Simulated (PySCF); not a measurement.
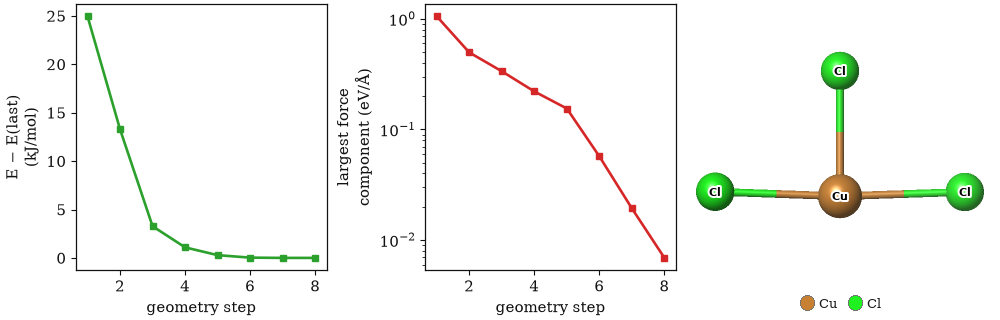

Beside the plot: the molecule at the start.

History of a geometry optimisation. The start has point group C2v, which is kept. A held symmetry can leave a saddle point.

The run: CuCl3 molecule, by PySCF, RKS-based PBE, Cu def2-SVP, Cl def2-SVP; non-relativistic Hamiltonian; density fitting.

> How did it end, and what did it gain?

The optimisation met its thresholds at geometry 8, counting the start as the first. The energy fell by about 25 kJ/mol from the first step to the last. The largest force component goes from about 1.1 eV/Å at the start to 7 × 10⁻³ eV/Å at the end.

> By which step was nine tenths of the energy gained?

By step 4 of 8.

The PySCF run behind this (4 atoms in its input) took 8.6 s of wall time on 4 threads (processor not recorded).
